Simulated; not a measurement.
# Calculations on CH$_{9}$NSi

### Relaxation

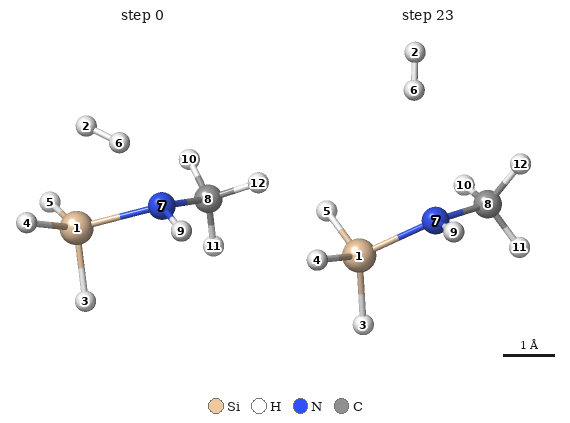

The structure of CH9NSi (started from a transition state, displaced along its imaginary mode) before (left) and after (right) a relaxation, at one scale.

Style: ball-and-stick. Shown at a tilt.

The calculation used RKS PBE0-D4/def2-TZVP. Set-up: force threshold 0.005 eV/Å; at most 200 steps.

Question: What changed between the two?

Answer: The energy falls by 1.357 eV in 23 geometry steps. The largest force component goes from 2 to 0.0023 eV/Å. H2 moves most after the best rigid fit: 1.73 Å. By element the largest moves are H 1.73 Å, Si 0.56 Å, N 0.39 Å, C 0.16 Å. Some distances before and after: Si1–H2 2.065 → 4.259 Å, Si1–H6 1.997 → 3.549 Å, H6–N7 1.519 → 2.643 Å, Si1–N7 1.797 → 1.718 Å. Bond angles that change, for instance: H3–Si1–N7 99.4° → 115.2°, H5–Si1–N7 117.8° → 108.4°, Si1–N7–C8 115.2° → 122.8°.

### Relaxation

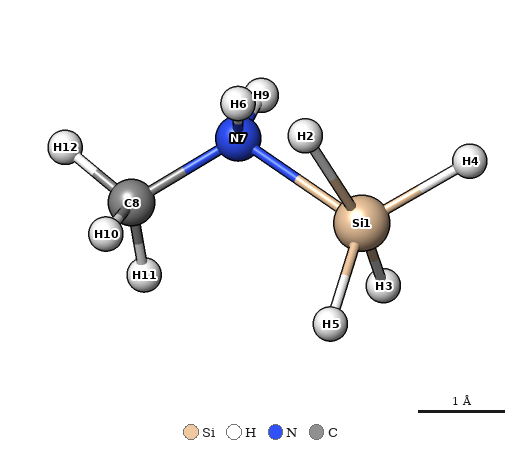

This is the input geometry for a relaxation of CH₉NSi (started from a transition state, displaced along its imaginary mode). The picture is a ball-and-stick view, seen at a tilt.

The calculation used an electronic-structure code, RKS PBE0-D4/def2-TZVP.

Input
```yaml
crystal:
  periodic: [false, false, false]
  atoms:
    - {symbol: Si, position_ang: [-1.313159, 0.492581, -0.111056]}
    - {symbol: H, position_ang: [-0.482677, 1.706188, 0.842667]}
    - {symbol: H, position_ang: [-1.692367, -0.836581, -0.848077]}
    - {symbol: H, position_ang: [-2.443669, 0.590350, 0.818185]}
    - {symbol: H, position_ang: [-1.136191, 1.366985, -1.303524]}
    - {symbol: H, position_ang: [0.348309, 0.409833, 1.034523]}
    - {symbol: N, position_ang: [0.272925, -0.357551, 0.599030]}
    - {symbol: C, position_ang: [1.384825, -0.518623, -0.354640]}
    - {symbol: H, position_ang: [0.083287, -1.229720, 1.106284]}
    - {symbol: H, position_ang: [1.628182, 0.472842, -0.728144]}
    - {symbol: H, position_ang: [1.094671, -1.150245, -1.194980]}
    - {symbol: H, position_ang: [2.255762, -0.946259, 0.139632]}
basis:
  gaussian: {orbitals: def2-TZVP}
hamiltonian: {xc: pbe0, dispersion: d4}
relax: {f_tol: 0.005, max_steps: 200}
```

Launched with:
```bash
dft run in.yaml --threads 4 --pin off --events-out ev --progress --plain --max-ram 9574MiB
```

Q: Where does the relaxation end?

A: Over 16 geometry steps the energy falls by 2.095 eV. The largest force component goes from 8.5 to 0.0038 eV/Å. The largest move after the best rigid fit is that of H5, 1.68 Å. Largest moves by element: H 1.68 Å, Si 0.62 Å, N 0.35 Å, C 0.30 Å. Near-neighbour distances that change, for instance: Si1–H6 2.020 → 3.345 Å, Si1–N7 1.935 → 2.871 Å, Si1–C8 2.892 → 3.599 Å, Si1–H2 1.753 → 1.484 Å. Bonds break, among them: Si1–N7 (1.93 → 2.87 Å). Among the angles between lasting bonds that change: H2–Si1–H3 163.4° → 112.1°, H2–Si1–H4 88.5° → 112.5°, H2–Si1–H5 88.4° → 106.4°.

History of the run:

```
step  E − E(0), eV  largest force component, eV/Å
   0        0.0000                         8.5244
   1       -0.8219                         1.2772
   2       -0.9783                         0.8992
   3       -1.1276                         1.0910
   4       -1.2220                         1.0419
   5       -1.3591                         1.1092
   6       -1.5204                         1.1064
   7       -1.7097                         1.0984
   8       -1.9200                         0.8361
   9       -2.0083                         0.2419
  10       -2.0423                         0.0728
  11       -2.0620                         0.3094
  12       -2.0867                         0.1523
  13       -2.0927                         0.0727
  14       -2.0936                         0.0483
  15       -2.0946                         0.0265
  16       -2.0947                         0.0038
```

The structure at the end:

```xyz
12

Si   -1.6728    0.9041   -0.4094
H    -0.5067    1.8197   -0.3560
H    -1.4087   -0.2893   -1.2502
H    -2.1757    0.5478    0.9395
H    -2.7723    1.6611   -1.0860
H     0.7846   -0.0462    1.6520
N     0.4848   -0.5377    0.8197
C     1.5664   -0.6410   -0.1451
H     0.1688   -1.4538    1.1116
H     1.8669    0.3617   -0.4571
H     1.2050   -1.1594   -1.0358
H     2.4595   -1.1671    0.2165
```

After the run, drawn alike:

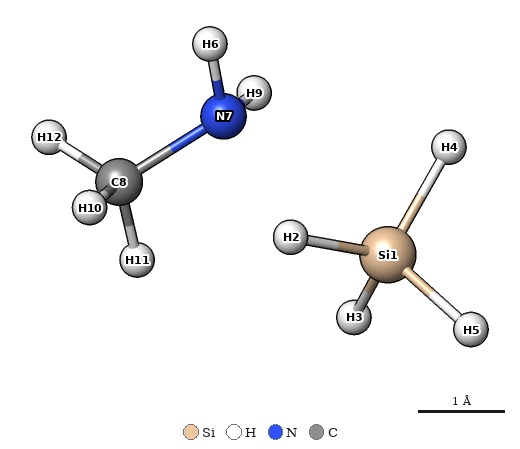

### Reaction

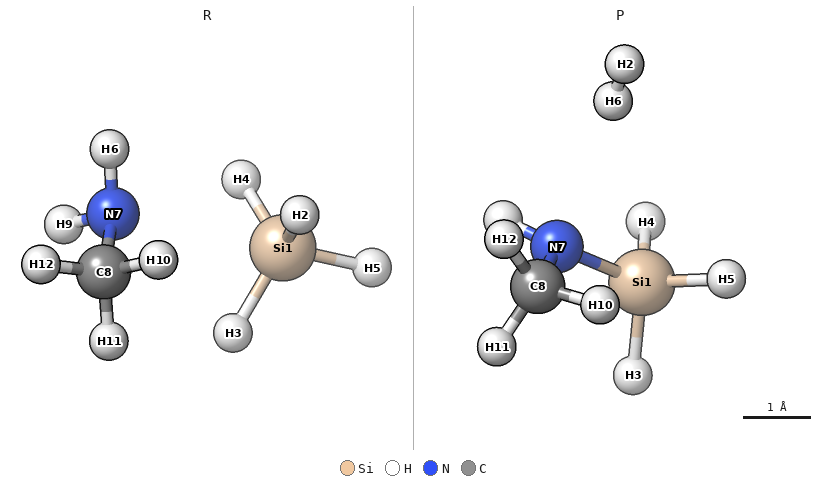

Reactant (R) and product (P) of one elementary step of CH9NSi. Style: ball-and-stick. Shown from a free direction.

Stationary points at PBE0-D4/def2-TZVP, single-point energies with CCSD(T)/CBS, RPA@PBE, r2SCAN-D4, wB97M-V, PBE0-D4, B2PLYP (def2-TZVPP where no basis is named). The energies are electronic, without zero-point or thermal terms, and both ends are the minima reached downhill from the saddle, with any fragments still in contact. CCSD(T)/CBS stands for a frozen-core estimate: MP2 correlation extrapolated from def2-TZVPP and def2-QZVPP, CCSD(T) minus MP2 from the smaller set.

Question: What is the transition state like, and how high is the barrier?

Answer: Counted by bonded pieces, R holds CH₅N + SiH₄ and P holds CH₇NSi + H₂. From R over the saddle to P, bonds form: Si1–N7 (2.87 → 1.87 → 1.72 Å), H2–H6 (3.03 → 1.16 → 0.75 Å). Bonds break: Si1–H2 (1.48 → 1.91 → 4.26 Å), H6–N7 (1.01 → 1.20 → 2.64 Å). The saddle has one imaginary mode, 1343i cm⁻¹. With CCSD(T)/CBS the barrier is 1.88 eV from R and 2.04 eV from P, and P lies 0.15 eV below R.

```tsv
level	barrier from R (eV)	barrier from P (eV)	P less R (eV)
CCSD(T)/CBS	1.88	2.04	−0.15
RPA@PBE	1.95	2.05	−0.10
r2SCAN-D4	1.67	1.81	−0.13
wB97M-V	1.85	1.96	−0.11
PBE0-D4	1.70	1.78	−0.08
B2PLYP	1.91	2.05	−0.14
```

Against CCSD(T)/CBS, wB97M-V comes closest on the barrier from R (−0.03 eV) and r2SCAN-D4 misses most (−0.21 eV).

The saddle point in the same view, with dashed sticks for the bonds that form or break:

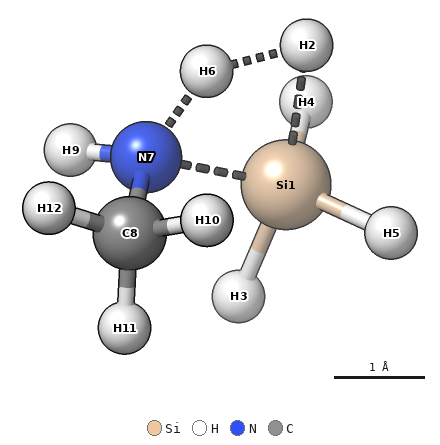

Limits of the set-up: the start holds two separate molecules, 2.8 Å apart at their closest, whose relative position is a soft coordinate.

Time and hardware: 20 of the runs behind this (inputs of 12 atoms) took 1.6 to 87 s of wall time each (median 3.7 s), on 4 threads of Arm Neoverse V1. Of these: PBE0-D4/def2-TZVPP (3 runs), 1.6 to 2.5 s each; r2SCAN-D4/def2-TZVPP (3 runs), 2.5 to 2.9 s each; wB97M-V/def2-TZVPP (3 runs), 5.5 to 6 s each; PBE0-D4/def2-TZVP (2 runs), 29 to 40 s each; PBE0-D4/def2-TZVP vibrational analysis (3 runs), 80 to 87 s each. Each time covers all that its run computed. The hosts were shared, and the program was a development build.
